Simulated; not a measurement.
# TaVS3: a trial structure relaxed

Aim: relax TaVS3 from this start, cubic perovskite type (Pm-3m, No. 221), and see where it ends.

Method: DFT PBE, scalar-relativistic, plane waves, PAW.

## (1) Starting point

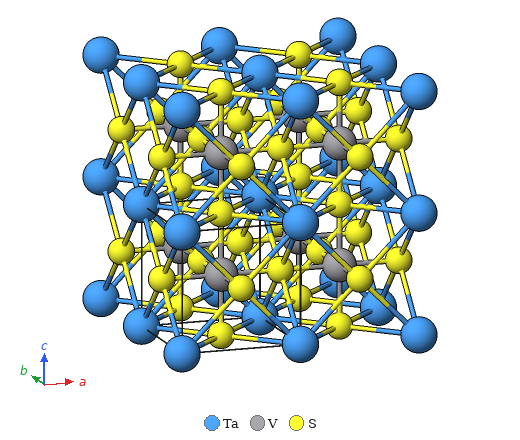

Start, viewed slightly off an axis; tantalum blue, vanadium grey, sulfur yellow. 2×2×2 cells are drawn. Atoms on the faces are drawn again on the opposite ones.

As a file:

```cif
data_structure
_symmetry_space_group_name_H-M 'P 1'
_symmetry_Int_Tables_number 1
_cell_length_a 4.4460
_cell_length_b 4.4460
_cell_length_c 4.4460
_cell_angle_alpha 90.000
_cell_angle_beta 90.000
_cell_angle_gamma 90.000
_cell_volume 87.88
loop_
_atom_site_label
_atom_site_type_symbol
_atom_site_fract_x
_atom_site_fract_y
_atom_site_fract_z
_atom_site_occupancy
Ta1 Ta 0.00000 0.00000 0.00000 1
V1 V 0.50000 0.50000 0.50000 1
S1 S 0.00000 0.50000 0.50000 1
S2 S 0.50000 0.00000 0.50000 1
S3 S 0.50000 0.50000 0.00000 1
```

## (2) Quick check of gap, pressure and forces

Input file input.yaml:

```yaml
crystal:
  lattice:
    - [4.4459764535, 0.0, 0.0]
    - [0.0, 4.4459764535, 0.0]
    - [0.0, 0.0, 4.4459764535]
  atoms:
    - { symbol: Ta, position: [0.0, 0.0, 0.0] }
    - { symbol: V, position: [0.5, 0.5, 0.5], spin: 2.0 }
    - { symbol: S, position: [0.0, 0.5, 0.5] }
    - { symbol: S, position: [0.5, 0.0, 0.5] }
    - { symbol: S, position: [0.5, 0.5, 0.0] }
basis:
  ecutwfc: 420
kpoints:
  mp_grid: { grid: [4, 4, 4] }
hamiltonian:
  xc: pbe
scf:
  occupations: { method: gaussian, width: 0.1 }
  lower_state_search: "off"
output:
  forces: true
  stress: true
  eigenvalues: true
  populations: true
magnetization:
  spin_polarized: true
```

Run with:

```sh
> dft run input.yaml --threads 1 --pin off --max-ram 2560MiB --backend cpu --events-out ev --progress --plain --runs-dir out
```

Standard output (excerpt; [...] marks lines left out):

```text
Warning: RAYON_NUM_THREADS=1 ignored (pool sized by the plan → 1); use --threads N
[...]
Pseudopotentials: kind: paw
Pseudopotential: Ta, paw, valence charge 13, recommended cutoff 420 eV (normal), Ta.paw
Pseudopotential: V, paw, valence charge 13, recommended cutoff 420 eV (normal), V.paw
Pseudopotential: S, paw, valence charge 6, recommended cutoff 420 eV (normal), S.paw
Functional definition: PBE
[...]
Crystal: 5 atoms, lattice volume = 87.882 Å³
Basis set: ecut = 420 eV, 1743 PW (Γ), exchange–correlation on 60×60×60 points (8 copies of the dense FFT grid, shifted against one another)
Bands: 28, of which v1, the nominal top of the filled ones, is band 22 counted from 1 (21 counted from 0)
Symmetry: 48 space group operations
Space group: Pm-3m (ITA 221), of the structure as read, at distance tolerance 4.4e-5 Å
Magnetic group: BNS 221.92 (UNI 1594), of the structure as read, at distance tolerance 4.4e-5 Å
k-points: 10 of 64
[...]
Starting moments: Σ|m| = 2 μB on 1 of 5 sites
[...]
SCF iter   1: F=—  HF=-15551.889540 eV  |F-HF|=—  |Δ(HF+E_count)|=         —  Δρ=8.49e-2 (↑8.49e-2 ↓7.22e-2)  dr2=4.50e1  dr2_m=1.09e-1  M=2.706 μB ∫|m|=2.721 μB  β_m=1.00  ethr=3.10e-3  ⟨swp⟩=5.2  Hψ=2395  notcnv=0
[...]
spin=Collinear: Kerker preconditioning applied to the charge; magnetization (m = ρ↑ − ρ↓) channel mixes plain (no charge-response kernel on spin).
[...]
SCF converged after 23 iterations
Magnetization: 3.4986 μB (23.7493 up, 20.2507 down)
Absolute magnetization: 4.1676 μB (∫|ρ↑−ρ↓|, with the PAW one-centre terms)
Spin contamination: 0.1202 ħ² per cell (⟨S²⟩ above its minimum at these occupations)
Per-site moments (μB) at R_I (Å): [(1.819463720661904, 1.2968092909470463), (1.134180107275724, 0.916982643534375), (-0.08588774503463782, 0.916982643534375), (-0.08588774503463786, 0.916982643534375), (-0.08588774503463793, 0.916982643534375)]
Free energy (F): -15549.246046 eV
[...]
E sigma→0 (E₀):  -15549.239587 eV
Entropy (-TS):   -0.012918 eV (-2.584 meV/atom)
Fermi energy:    11.793190 eV
[...]
--- Forces (eV/Å), atoms counted from 1 ---
  atom   1  Ta    -0.00000000    -0.00000000     0.00000000
  atom   2  V      0.00000000     0.00000000     0.00000000
  atom   3  S      0.00000000     0.00000000    -0.00000000
  atom   4  S     -0.00000000    -0.00000000     0.00000000
  atom   5  S     -0.00000000     0.00000000     0.00000000
[...]
--- Stress (GPa, compression-positive) ---
        5.243489       0.000000       0.000000
       -0.000000       5.243489       0.000000
        0.000000       0.000000       5.243489
  P = ⅓ Tr σ = 5.2435 GPa (52.435 kbar)
--- Band table (eV; the first three rows and the last of 20) ---
[...]
--- Löwdin populations: 5 sites ---
  site symbol       q [e]    m [muB]
     0     Ta     12.3023     2.4610
     1      V     12.5157     1.4614
     2      S      6.2961    -0.1650
     3      S      6.2961    -0.1650
     4      S      6.2961    -0.1650
  spilling = 0.006675 (of n_electrons = 44.000000)
```

Run time: 7.8 s. Hardware: 1 thread of Intel Xeon Platinum 8259CL at 2.50GHz (Skylake/Cascade Lake), shared host; peak memory 0.43 GiB.

Per atom:

```
atom  moment in the atom's sphere (μB)  Löwdin electrons
 Ta1                              1.82             12.30
  V2                              1.13             12.52
  S3                             -0.09              6.30
  S4                             -0.09              6.30
  S5                             -0.09              6.30
```

The Löwdin counts miss 0.29 of the 44 electrons, which the atomic orbitals do not span, so they are no charges.

The probe gives pressure 5.2 GPa, largest force 0.00 eV/Å, gap on this mesh none (metal). With stress or forces this large, a rough relaxation on a coarse mesh goes ahead of the careful one.

## (3) A loose first relaxation

Changes to input.yaml since step 2:

```diff
@@ -6,4 +6,4 @@
   atoms:
-    - { symbol: Ta, position: [0.0, 0.0, 0.0] }
-    - { symbol: V, position: [0.5, 0.5, 0.5], spin: 2.0 }
+    - { symbol: Ta, position: [0.0, 0.0, 0.0], spin: 2.0 }
+    - { symbol: V, position: [0.5, 0.5, 0.5], spin: 1.25 }
     - { symbol: S, position: [0.0, 0.5, 0.5] }
@@ -27 +27,6 @@
   spin_polarized: true
+relax:
+  adjacent_minimum: "off"
+  f_tol: 0.04
+  max_steps: 70
+  cell: { stress_tol: 0.4 }
```

Run with:

```sh
> dft run input.yaml --threads 1 --pin off --max-ram 2560MiB --backend cpu --events-out ev --progress --plain --runs-dir out
```

Standard output:

```text
Warning: RAYON_NUM_THREADS=1 ignored (pool sized by the plan → 1); use --threads N
Engine: dft, x86_64-unknown-linux-gnu
[... 5 set-up lines as earlier in the session ...]
  parameter kappa = 0.804
  parameter beta = 0.06672455060314922
  exchange = pbe_x(kappa = kappa, mu = beta*pi^2/3)
  correlation = pbe_c(beta = beta)
Crystal: 5 atoms, lattice volume = 87.882 Å³
Basis set: ecut = 420 eV, 1743 PW (Γ), exchange–correlation on 60×60×60 points (8 copies of the dense FFT grid, shifted against one another)
Bands: 29, of which v1, the nominal top of the filled ones, is band 22 counted from 1 (21 counted from 0)
[... 2 set-up lines as earlier in the session ...]
Magnetic group: BNS 221.92 (UNI 1594), of the structure as read, at distance tolerance 4.4e-5 Å
k-points: 10 of 64
Non-local potential: Ta, projectors of the file, l = 0: 3, l = 1: 2, l = 2: 2, l = 3: 1
Non-local potential: V, projectors of the file, l = 0: 3, l = 1: 2, l = 2: 3, l = 3: 1
Non-local potential: S, projectors of the file, l = 0: 2, l = 1: 2, l = 2: 2
PAW form: soft (Blöchl's): semilocal exchange-correlation on the pseudo side does not see the compensation charge
PAW one-centre angular grid: Ta, 590 points (default); XC on 64 Gauss nodes
PAW one-centre angular grid: V, 590 points (default); XC on 64 Gauss nodes
PAW one-centre angular grid: S, 110 points (default); XC on 64 Gauss nodes
Initial density: superposition of atomic densities (chi_scale 0.1, normalization cell, long waves kept (reshape's long-wave potential 0.00 eV rms))
Starting moments: Σ|m| = 3.25 μB on 2 of 5 sites
Initial wavefunctions: pseudopotential atomic-orbital guess
Functional: x = pbe(κ = 0.804, μ = 0.2195149727645171), c = pbe(β = 0.06672455060314922)
SCF iter   1: F=—  HF=-15551.538401 eV  |F-HF|=—  |Δ(HF+E_count)|=         —  Δρ=9.87e-2 (↑9.87e-2 ↓6.87e-2)  dr2=4.26e1  dr2_m=1.13e0  M=2.279 μB ∫|m|=2.309 μB  β_m=0.30  ethr=3.10e-3  ⟨swp⟩=5.4  Hψ=2483  notcnv=0
preconditioner: auto → Kerker (q_TF=auto, 2.431 Å⁻¹)  [metal: Δε(μ)=0.036 eV  Ē_g=6.897 eV  σ=0.100 eV  W_gap=0.20  n_scr=18 (ndim 8)  ℏωp=21.0 eV  f_vac=0.000  D(μ)=6.28/eV (n_scr^D=80)]
spin=Collinear: Kerker preconditioning applied to the charge; magnetization (m = ρ↑ − ρ↓) channel mixes plain (no charge-response kernel on spin).
SCF iter   2: F=—  HF=-15550.688451 eV  |F-HF|=—  |Δ(HF+E_count)|=   8.50e-1  Δρ=9.35e-2 (↑9.35e-2 ↓4.26e-2)  dr2=1.91e1  dr2_m=1.13e0  M=1.686 μB ∫|m|=2.001 μB  β_m=0.30  ethr=3.10e-3  ⟨swp⟩=6.0  Hψ=4454  notcnv=0  defer=1
automatic band count: the SCF goes on with 34 bands, as 29 were too few: the levels above may hold too much charge
SCF iter   3: F=—  HF=-15549.250505 eV  |F-HF|=—  |Δ(HF+E_count)|=    1.44e0  Δρ=1.98e-2 (↑1.89e-2 ↓1.98e-2)  dr2=5.66e-1  dr2_m=1.43e-1  M=2.513 μB ∫|m|=2.703 μB  β_m=0.30  ethr=3.10e-3  ⟨swp⟩=2.9  Hψ=1459  notcnv=0  defer=55
SCF iter   4: F=—  HF=-15549.204958 eV  |F-HF|=—  |Δ(HF+E_count)|=   4.55e-2  Δρ=2.33e-2 (↑2.33e-2 ↓1.28e-2)  dr2=1.75e0  dr2_m=1.27e-1  M=2.726 μB ∫|m|=2.898 μB  β_m=0.30  ethr=1.29e-3  ⟨swp⟩=2.0  Hψ=1220  notcnv=0  defer=58
SCF iter   5: F=—  HF=-15549.126587 eV  |F-HF|=—  |Δ(HF+E_count)|=   7.84e-2  Δρ=9.59e-3 (↑9.59e-3 ↓7.94e-3)  dr2=2.00e-1  dr2_m=3.93e-2  M=2.684 μB ∫|m|=2.981 μB  β_m=0.30  ethr=1.29e-3  ⟨swp⟩=2.1  Hψ=904  notcnv=0  defer=58
SCF iter   6: F=—  HF=-15549.154390 eV  |F-HF|=—  |Δ(HF+E_count)|=   2.78e-2  Δρ=1.19e-2 (↑1.19e-2 ↓5.99e-3)  dr2=2.17e-1  dr2_m=4.18e-2  M=2.905 μB ∫|m|=3.164 μB  β_m=1.00  ethr=4.54e-4  ⟨swp⟩=2.0  Hψ=930  notcnv=0  defer=64
SCF iter   7: F=—  HF=-15549.192200 eV  |F-HF|=—  |Δ(HF+E_count)|=   3.78e-2  Δρ=4.59e-3 (↑3.20e-3 ↓4.59e-3)  dr2=1.52e-2  dr2_m=1.07e-2  M=3.141 μB ∫|m|=3.509 μB  β_m=1.00  ethr=4.54e-4  ⟨swp⟩=2.2  Hψ=1030  notcnv=0  defer=64
SCF iter   8: F=—  HF=-15549.219890 eV  |F-HF|=—  |Δ(HF+E_count)|=   2.77e-2  Δρ=4.62e-3 (↑4.62e-3 ↓3.41e-3)  dr2=2.47e-2  dr2_m=9.56e-3  M=3.347 μB ∫|m|=3.817 μB  β_m=1.00  ethr=3.46e-5  ⟨swp⟩=2.0  Hψ=1126  notcnv=0  defer=64
SCF iter   9: F=—  HF=-15549.233996 eV  |F-HF|=—  |Δ(HF+E_count)|=   1.41e-2  Δρ=3.17e-3 (↑3.17e-3 ↓2.11e-3)  dr2=1.32e-2  dr2_m=3.45e-3  M=3.453 μB ∫|m|=4.006 μB  β_m=1.00  ethr=3.46e-5  ⟨swp⟩=1.9  Hψ=787  notcnv=0  defer=64
SCF iter  10: F=—  HF=-15549.240211 eV  |F-HF|=—  |Δ(HF+E_count)|=   6.21e-3  Δρ=1.11e-3 (↑6.41e-4 ↓1.11e-3)  dr2=2.12e-3  dr2_m=4.37e-4  M=3.486 μB ∫|m|=4.083 μB  β_m=0.30  ethr=3.00e-5  ⟨swp⟩=1.9  Hψ=827  notcnv=0  defer=64
Mixer restart at iter 10: flushing history
spin-set hold released at iteration 10 (site moments contracting): the magnetisation degrees of freedom join the quasi-Newton model from the next iteration; the mixer history was flushed
SCF iter  11: F=—  HF=-15549.242744 eV  |F-HF|=—  |Δ(HF+E_count)|=   2.53e-3  Δρ=8.65e-4 (↑8.62e-4 ↓8.65e-4)  dr2=4.45e-4  dr2_m=5.13e-4  M=3.490 μB ∫|m|=4.102 μB  β_m=0.53  ethr=4.81e-6  ⟨swp⟩=1.3  Hψ=637  notcnv=0  defer=64
SCF iter  12: F=—  HF=-15549.245338 eV  |F-HF|=—  |Δ(HF+E_count)|=   2.59e-3  Δρ=1.07e-3 (↑1.07e-3 ↓4.90e-4)  dr2=1.34e-3  dr2_m=3.41e-4  M=3.495 μB ∫|m|=4.128 μB  β_m=0.69  ethr=1.01e-6  ⟨swp⟩=2.4  Hψ=1108  notcnv=0  defer=64
SCF iter  13: F=—  HF=-15549.246155 eV  |F-HF|=—  |Δ(HF+E_count)|=   8.17e-4  Δρ=3.60e-4 (↑2.56e-4 ↓3.60e-4)  dr2=3.22e-4  dr2_m=2.26e-5  M=3.498 μB ∫|m|=4.153 μB  β_m=0.65  ethr=1.01e-6  ⟨swp⟩=2.0  Hψ=1034  notcnv=0  defer=64
SCF iter  14: F=—  HF=-15549.246158 eV  |F-HF|=—  |Δ(HF+E_count)|=   3.30e-6  Δρ=2.07e-4 (↑2.07e-4 ↓9.62e-5)  dr2=1.99e-5  dr2_m=1.72e-5  M=3.498 μB ∫|m|=4.161 μB  β_m=0.82  ethr=7.32e-7  ⟨swp⟩=1.9  Hψ=727  notcnv=0  defer=64
SCF iter  15: F=—  HF=-15549.246045 eV  |F-HF|=—  |Δ(HF+E_count)|=   1.13e-4  Δρ=5.87e-5 (↑5.87e-5 ↓3.37e-5)  dr2=1.18e-6  dr2_m=1.56e-6  M=3.499 μB ∫|m|=4.165 μB  β_m=0.87  ethr=4.52e-8  ⟨swp⟩=2.2  Hψ=991  notcnv=0  defer=65
iter 16 did not close the SCF: its close was put off for a magnetic moment that had not settled (scf_convergence_deferred on its scf_iter line)
SCF iter  16: F=-15549.246046 eV  HF=-15549.246046 eV  |F-HF|=9.07e-9  |Δ(HF+E_count)|=   1.23e-6  Δρ=4.81e-6 (↑3.91e-6 ↓4.81e-6)  dr2=1.02e-8  dr2_m=1.27e-8  M=3.499 μB ∫|m|=4.167 μB  β_m=0.93  ethr=2.27e-10  ⟨swp⟩=7.8  Hψ=3132  notcnv=0
iter 17 did not close the SCF: its close was put off until two iterations running show no level that it waits for move by more than its bar (scf_convergence_deferred on its scf_iter line)
SCF iter  17: F=-15549.246046 eV  HF=-15549.246046 eV  |F-HF|=1.44e-10  |Δ(HF+E_count)|=   1.55e-8  Δρ=9.55e-7 (↑9.55e-7 ↓6.67e-7)  dr2=1.35e-9  dr2_m=3.40e-10  M=3.499 μB ∫|m|=4.167 μB  β_m=0.97  ethr=2.31e-11  ⟨swp⟩=1.4  Hψ=1680  notcnv=0
SCF iter  18: F=-15549.246046 eV  HF=-15549.246046 eV  |F-HF|=8.69e-10  |Δ(HF+E_count)|=  5.38e-10  Δρ=6.85e-7 (↑6.85e-7 ↓1.63e-7)  dr2=1.01e-9  dr2_m=6.99e-11  M=3.499 μB ∫|m|=4.167 μB  ethr=3.06e-12  ⟨swp⟩=1.0  Hψ=1635  notcnv=0
SCF 1 converged in 18 iterations: F = -15549.246046 eV  dr2 = 1.01e-9
relax step   1: F+E_penalty+E_count = -15549.24604598 eV  Δ(F+E_penalty+E_count) = +0.000e0 eV  max|allowed force component| = 3.244e-28 eV/Å  Δτ_max = 0.0000 Å  P = +5.243 GPa  Ω = 87.882 Å³  (18 SCF iters, dr2 threshold 1.00e-7 eV, accepted)
[... 21 lines left out ...]
relax step   2: F+E_penalty+E_count = -15549.31086546 eV  Δ(F+E_penalty+E_count) = -6.482e-2 eV  max|allowed force component| = 1.338e-29 eV/Å  Δτ_max = 0.0000 Å  P = +0.805 GPa  Ω = 91.446 Å³  energy of the carried Pulay correction = -6.932e-4 eV  (9 SCF iters, dr2 threshold 5.00e-7 eV, accepted)
[... 11 lines left out ...]
relax step   3: F+E_penalty+E_count = -15549.31257726 eV  Δ(F+E_penalty+E_count) = -1.712e-3 eV  max|allowed force component| = 8.138e-30 eV/Å  Δτ_max = 0.0000 Å  P = +0.071 GPa  Ω = 92.124 Å³  energy of the carried Pulay correction = -8.220e-4 eV  (6 SCF iters, dr2 threshold 5.00e-7 eV, accepted)
[... 12 lines left out ...]
relax step   4: F+E_penalty+E_count = -15549.31343698 eV  Δ(F+E_penalty+E_count) = -8.597e-4 eV  max|allowed force component| = 1.542e-29 eV/Å  Δτ_max = 0.0000 Å  P = +0.076 GPa  Ω = 92.124 Å³  stress off target by 7.60e-2 GPa  SCF on the basis re-selected at this cell (its energy is not comparable with the rows above)  (6 SCF iters)
basis re-selected at this cell: Δ(F+E_penalty+E_count) = -8.597e-4 eV, ΔP = +0.005 GPa vs the last step (what re-selecting the basis moved, of the pressure what is left beyond the Pulay correction that the steps carried, after the strain that the cell walked since its last selection, with what the two solves' SCF thresholds leave and, on support functions, any second-order correction that the steps lacked; it is no measure of the basis error at this ecutwfc). The dense FFT grid was sized anew with the basis: this SCF ran on 32×32×32 points, the steps before it on 30×30×30, so part of this shift can come from that change (see relax.cell in the input reference). This SCF's stress stands 7.60e-2 GPa from its target on what of the cell is left free (relax.cell.stress_tol is 4.00e-1 GPa) and its largest allowed force component is 1.54e-29 eV/Å (relax.f_tol is 4.00e-2 eV/Å): within both
SCF converged after 6 iterations
Magnetization: 3.5112 μB (23.7556 up, 20.2444 down)
Absolute magnetization: 4.3115 μB (∫|ρ↑−ρ↓|, with the PAW one-centre terms)
Spin contamination: 0.1406 ħ² per cell (⟨S²⟩ above its minimum at these occupations)
Per-site moments (μB) at R_I (Å): [(1.8856002343429434, 1.3173475816659803), (1.1771001711645213, 0.9315054081757137), (-0.10435987372401309, 0.9315054081757137), (-0.10435987372401342, 0.9315054081757137), (-0.1043598737240137, 0.9315054081757137)]
Free energy (F): -15549.313437 eV
Harris-Foulkes:  -15549.313437 eV  (|F-HF|=3.64e-12)
Internal energy: -15549.299750 eV  (E = F + TS)
E sigma→0 (E₀):  -15549.306593 eV
Entropy (-TS):   -0.013687 eV (-2.737 meV/atom)
Fermi energy:    10.999630 eV
--- Per-component energies (eV) ---
  E_band       = -383.731705
  E_kinetic    = 1022.445101
  E_local      = -2536.892375  (includes V_loc(G=0)·N_el)
  E_nonlocal   = 54.125834
  E_hartree    = 1015.548778
  E_xc         = -638.205547
  E_vxc        = -629.228621  (∫ρ·V_xc dr)
  E_paw        = -11310.167129  (= ΣΔE_a)
  E_vpaw       = -325.279774  (= ΣTr[D̂ρ^β])
  E_aug_tail   = 0.000411  (compensation charges beyond the density's cutoff)
  E_ewald      = -3156.154822
  E_smearing   = -0.013687  (= −TS)
  E_closure    = -0.000000  (closes the sum)
  Σ components = -15549.313437   (vs F -15549.313437, Δ=0.00e0)
--- Forces (eV/Å), atoms counted from 1 ---
  atom   1  Ta     0.00000000     0.00000000     0.00000000
  atom   2  V      0.00000000    -0.00000000    -0.00000000
  atom   3  S      0.00000000     0.00000000     0.00000000
  atom   4  S      0.00000000     0.00000000    -0.00000000
  atom   5  S      0.00000000     0.00000000    -0.00000000
  max |Σ_I F_I| component: 1.76e-29 eV/Å
--- Stress (GPa, compression-positive) ---
        0.076035      -0.000000       0.000000
       -0.000000       0.076035       0.000000
        0.000000       0.000000       0.076035
  P = ⅓ Tr σ = 0.0760 GPa (0.760 kbar)
--- Band table (eV; the first three rows and the last of 20) ---
  k-point 0 ↑: bands = ["-58.8042", "-54.1767", "-28.0898", "-28.0898", "-28.0898", "-25.3449", "-25.3449", "-25.3449", "-4.0159", "-1.6907", "-1.6907", "5.5496", "5.5496", "5.5496", "8.8871", "8.8871", "8.8871", "9.0725", "9.0725", "9.0725", "9.6261", "9.6261", "9.6429", "9.9644", "9.9644", "9.9644", "10.7509", "10.7509", "10.7509", "11.7267", "11.7267", "17.3185", "18.7344", "18.7344"]
[... 3 lines left out ...]
--- Relaxed structure (3 steps of the walk, 3 accepted, 1 SCFs on fresh bases) ---
  F+E_penalty+E_count = -15549.31343698 eV   max|allowed force component| = 1.542e-29 eV/Å   (the final SCF, on the basis selected at the relaxed cell)
  cell:  # Å, volume = 92.1243 Å³
    - [4.516389857821642, 1.2197556314452493e-33, -1.0271626370065257e-33]
    - [1.2197556314452493e-33, 4.516389857821642, 0.0]
    - [0.0, 0.0, 4.516389857821642]
  atoms:
    - { symbol: Ta, position: [1.1782629763163602e-33, -1.906013638158669e-34, -1.2562362615138019e-34] }
    - { symbol: V, position: [0.5, 0.5, 0.5] }
    - { symbol: S, position: [-5.544766947370633e-34, 0.5, 0.5] }
    - { symbol: S, position: [0.5, 1.126280786184725e-34, 0.5] }
    - { symbol: S, position: [0.5, 0.5, -2.887899451735085e-36] }
--- Löwdin populations: 5 sites ---
  site symbol       q [e]    m [muB]
     0     Ta     12.2798     2.5190
     1      V     12.4632     1.4996
     2      S      6.3272    -0.1903
     3      S      6.3272    -0.1903
     4      S      6.3272    -0.1903
  spilling = 0.006261 (of n_electrons = 44.000000)
```

It took 17 s on 1 thread of Intel Xeon Platinum 8259CL at 2.50GHz (Skylake/Cascade Lake), shared host; peak memory 0.46 GiB.

Relaxation path:

| step | energy from step 1 (eV/cell) | largest force component (eV/Å) | pressure (GPa) | volume (Å³) |
| --- | --- | --- | --- | --- |
| 1 | 0.0000 | 0.0000 | 5.24 | 87.88 |
| 2 | -0.0648 | 0.0000 | 0.81 | 91.45 |
| 3 | -0.0665 | 0.0000 | 0.07 | 92.12 |
| 4 | -0.0674 | 0.0000 | 0.08 | 92.12 |

Step 1 is the start. Step 4 repeats the geometry before it on a plane-wave basis chosen anew for that cell, so its energy need not be comparable with the rows above.

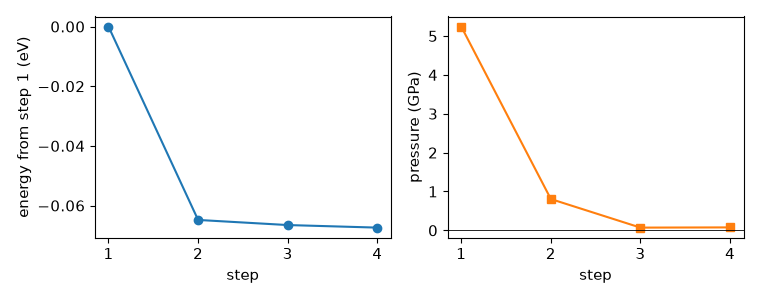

Energy and pressure along the relaxation.

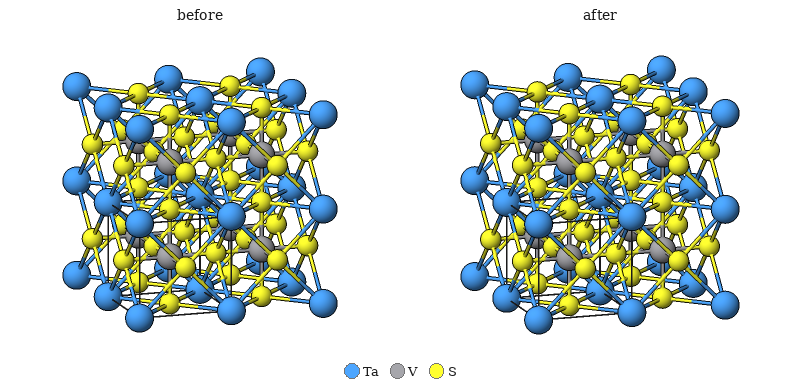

The structure before (left) and after (right) the relaxation, drawn at the same scale. The change is too small to see at this scale.

|  | before | after | change |
| --- | --- | --- | --- |
| a (Å) | 4.446 | 4.516 | +1.6 % |
| b (Å) | 4.446 | 4.516 | +1.6 % |
| c (Å) | 4.446 | 4.516 | +1.6 % |
| volume (Å³/atom) | 17.58 | 18.42 | +4.8 % |
| shortest distance (Å) | 2.223 | 2.258 | +1.6 % |
| space group (0.01 Å) | Pm-3m | Pm-3m | same |

Forces and stress were held to the start's 48 operations: a distortion of lower symmetry was not tested.

By site:

```
atom  moment in the atom's sphere (μB)  Löwdin electrons
 Ta1                              1.89             12.28
  V2                              1.18             12.46
  S3                             -0.10              6.33
  S4                             -0.10              6.33
  S5                             -0.10              6.33
```

The Löwdin counts miss 0.28 of the 44 electrons, which the atomic orbitals do not span, so they are no charges.

(Continued in part 2 of 2.)
